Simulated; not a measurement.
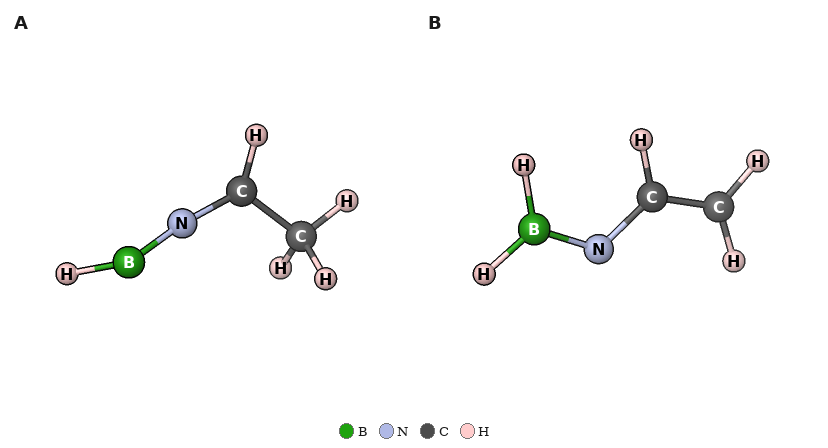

2 stationary structures of one formula. The species has charge −1 and is a spin singlet. Geometries: PBE0-D4/def2-TZVPD. Electronic energies: RHF-CCSD(T) (frozen core)/def2-TZVPPD, without zero-point energy. No frequency run is at hand to confirm each as a minimum. Each is one conformer, not always the lowest.

**Which structure is the most stable?**

B is lowest; A lies 150.6 kJ/mol above it.

Run times: of two timed runs behind this (CCSD(T)/def2-TZVPPD), the shorter needed 5.2 min of wall time and the longer 5.4 min, on 2 threads of Intel Xeon Platinum 8259CL. Shared hosts; development build.
